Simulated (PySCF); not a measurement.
## C$_{2}$H$_{8}$Si$_{2}$: geometry relaxation

- system: C$_{2}$H$_{8}$Si$_{2}$
- method: PBE0-D3(BJ)/def2-SVPD geometry optimisation, gas phase (PySCF 2.14.0)

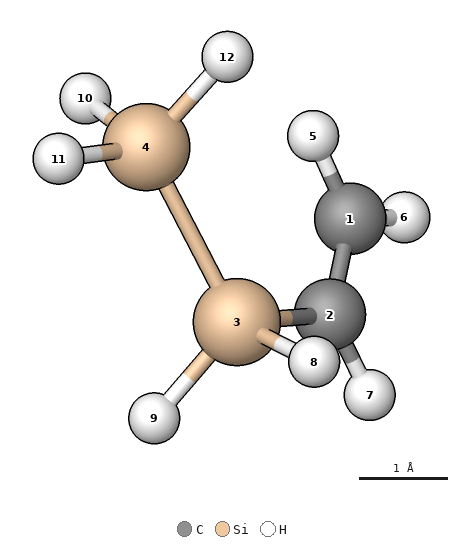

*The starting structure (ball-and-stick view, seen at a tilt; atoms are numbered from 1 in the order of the input).*

## Input
```
{"job": {"xc": "PBE0", "basis": "def2-SVPD", "d3": "d3bj", "grid": 2, "kind": "geom"}, "charge": 0, "multiplicity": 1}
C     -0.848590     0.826352     1.598255
C      0.442035     0.719321     1.327271
Si     1.154665    -0.145880    -0.190582
Si    -0.492495    -0.832809    -1.654451
H     -1.601555     0.416462     0.941621
H     -1.223419     1.324728     2.480471
H      1.149267     1.152123     2.025865
H      1.981810    -1.252944     0.319696
H      2.106993     0.799750    -0.797107
H     -1.449168     0.229461    -1.981739
H      0.066719    -1.284498    -2.931897
H     -1.286262    -1.952066    -1.137401
```

The first line tells a small driver script what to run in PySCF; the rest is the geometry in Å.

Hardware: 1 CPU thread, shared host.

Launched with:
```bash
OMP_NUM_THREADS=1 python <driver script> task.json out
```

## Log
```
step   0  E = -659.39669341  max force = 0.016037
step   1  E = -659.40035569  max force = 0.002542
step   2  E = -659.40038199  max force = 0.001466
step   3  E = -659.40044284  max force = 0.000337
step   4  E = -659.40045149  max force = 0.000128
optimisation converged
```

## Trajectory as extended XYZ (Å, eV, eV/Å), 5 frames, from step=0 to step=4
```
12
Properties=species:S:1:pos:R:3:forces:R:3 step=0 energy=-17943.09797
C    -0.8486    0.8264    1.5983   -0.4148   0.0261   0.0564
C     0.4420    0.7193    1.3273    0.4787  -0.3179  -0.5941
Si    1.1547   -0.1459   -0.1906   -0.0582   0.4586   0.8247
Si   -0.4925   -0.8328   -1.6544   -0.0783  -0.0925  -0.1563
H    -1.6016    0.4165    0.9416   -0.3987  -0.1960  -0.3254
H    -1.2234    1.3247    2.4805   -0.1202   0.2325   0.4210
H     1.1493    1.1521    2.0259    0.3186   0.1759   0.2893
H     1.9818   -1.2529    0.3197    0.1964  -0.4952  -0.0093
H     2.1070    0.7997   -0.7971    0.2318   0.2616  -0.3971
H    -1.4492    0.2295   -1.9817   -0.2822   0.5286  -0.0153
H     0.0667   -1.2845   -2.9319    0.3561  -0.1563  -0.4472
H    -1.2863   -1.9521   -1.1374   -0.2292  -0.4253   0.3535
12
Properties=species:S:1:pos:R:3:forces:R:3 step=1 energy=-17943.19762
C    -0.8873    0.8135    1.5919   -0.0286  -0.0157  -0.0220
C     0.4226    0.7149    1.3413    0.1307   0.0523   0.0803
Si    1.1800   -0.1084   -0.1628   -0.0100  -0.0729  -0.0913
Si   -0.4743   -0.8357   -1.6618   -0.0032   0.0362   0.0508
H    -1.6425    0.4060    0.9122    0.0094   0.0078  -0.0013
H    -1.2684    1.3074    2.4910    0.0070  -0.0157  -0.0197
H     1.1160    1.1511    2.0745   -0.0555  -0.0193  -0.0218
H     2.0143   -1.2835    0.2536   -0.0052   0.0443   0.0172
H     2.0998    0.8446   -0.8661   -0.0222   0.0031   0.0422
H    -1.4106    0.2902   -1.9714   -0.0083  -0.0306  -0.0232
H     0.1498   -1.3065   -2.9352   -0.0034  -0.0048   0.0077
H    -1.2622   -1.9600   -1.0668   -0.0107   0.0154  -0.0189
12
Properties=species:S:1:pos:R:3:forces:R:3 step=2 energy=-17943.19834
C    -0.8765    0.7987    1.5638   -0.0050   0.0443   0.0754
C     0.4415    0.7204    1.3511    0.0071  -0.0384  -0.0728
Si    1.1847   -0.1050   -0.1584    0.0633  -0.0163  -0.0247
Si   -0.4862   -0.8254   -1.6425    0.0006   0.0183   0.0239
H    -1.6029    0.3852    0.8573   -0.0078   0.0068   0.0163
H    -1.2922    1.2803    2.4533   -0.0156   0.0020   0.0022
H     1.1207    1.1578    2.0943   -0.0525  -0.0108   0.0057
H     2.0194   -1.2768    0.2598    0.0122   0.0009  -0.0065
H     2.1017    0.8490   -0.8602    0.0022   0.0041  -0.0067
H    -1.4223    0.2980   -1.9579   -0.0024  -0.0083  -0.0139
H     0.1284   -1.3055   -2.9167    0.0065  -0.0065   0.0032
H    -1.2789   -1.9432   -1.0435   -0.0087   0.0039  -0.0020
12
Properties=species:S:1:pos:R:3:forces:R:3 step=3 energy=-17943.19999
C    -0.8805    0.8058    1.5787    0.0050   0.0054   0.0010
C     0.4339    0.7163    1.3458   -0.0063  -0.0113  -0.0171
Si    1.1843   -0.1060   -0.1635   -0.0052  -0.0020  -0.0042
Si   -0.4815   -0.8296   -1.6514    0.0003   0.0082   0.0122
H    -1.6229    0.4011    0.8841   -0.0042  -0.0042  -0.0025
H    -1.2783    1.2893    2.4753   -0.0025   0.0037   0.0032
H     1.1152    1.1500    2.0879    0.0053  -0.0012   0.0174
H     2.0216   -1.2745    0.2577    0.0083  -0.0014  -0.0029
H     2.1009    0.8511   -0.8610   -0.0019   0.0087  -0.0030
H    -1.4189    0.2895   -1.9772    0.0016   0.0007  -0.0075
H     0.1403   -1.3128   -2.9209    0.0056  -0.0079  -0.0007
H    -1.2767   -1.9467   -1.0551   -0.0059   0.0014   0.0041
12
Properties=species:S:1:pos:R:3:forces:R:3 step=4 energy=-17943.20023
C    -0.8808    0.8054    1.5790    0.0022   0.0016  -0.0066
C     0.4335    0.7150    1.3457   -0.0049  -0.0054   0.0012
Si    1.1848   -0.1044   -0.1649   -0.0045   0.0019   0.0047
Si   -0.4815   -0.8291   -1.6510   -0.0010  -0.0004   0.0010
H    -1.6240    0.4025    0.8840   -0.0008  -0.0001  -0.0013
H    -1.2780    1.2878    2.4766    0.0004  -0.0001   0.0006
H     1.1141    1.1458    2.0905    0.0051  -0.0023   0.0058
H     2.0241   -1.2719    0.2557    0.0059   0.0004  -0.0057
H     2.0998    0.8548   -0.8621   -0.0053   0.0058  -0.0011
H    -1.4170    0.2894   -1.9839    0.0042   0.0020  -0.0049
H     0.1422   -1.3189   -2.9174    0.0019  -0.0066   0.0022
H    -1.2797   -1.9427   -1.0517   -0.0032   0.0033   0.0040
```

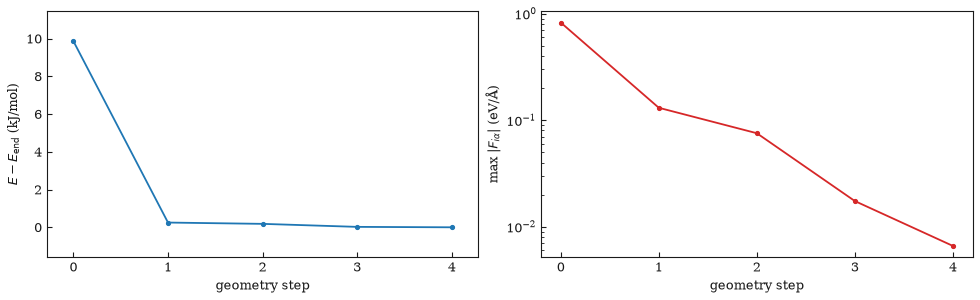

*Progress of the relaxation, step by step (steps are counted from 0).*

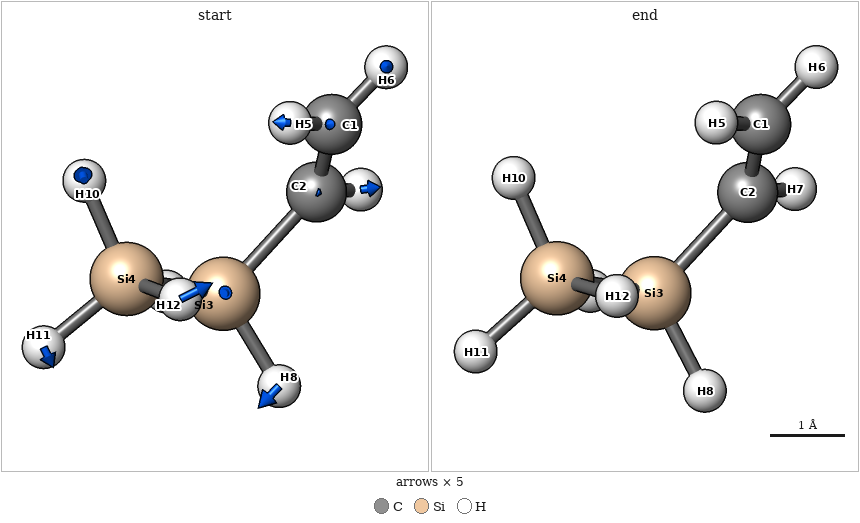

*Before (left) and after (right) the relaxation, at one scale (ball-and-stick view, seen at a tilt). The blue arrows give the displacements, magnified 5 times.*

The atom that moves furthest after the best rigid fit is H12 (0.10 Å). By element the largest moves are H 0.10 Å, Si 0.04 Å, C 0.03 Å. Distances before and after: Si3–Si4 2.308 → 2.347 Å, Si4–H11 1.466 → 1.494 Å, Si3–H8 1.473 → 1.498 Å, C1–C2 1.323 → 1.338 Å. Among the angles that change: Si4–Si3–H8 113.4° → 109.6°, C2–Si3–H8 106.1° → 109.8°, H10–Si4–H11 106.1° → 108.5°. After 4 geometry steps the energy has fallen by 9.87 kJ/mol. Largest force component: 0.82 eV/Å at the start, 0.0066 eV/Å at the end. (Atoms are counted from 1 in the order of the input.)

## Key numbers

| quantity | value |
| --- | --- |
| outcome | converged |
| total energy | −659.400451 hartree |
| dipole moment | 0.77 D |
| point group | C1 |
| wall time | 83 s |
| peak memory | 0.6 GiB |

Hardware: one thread of Arm Neoverse N1. The machine was shared with other jobs.
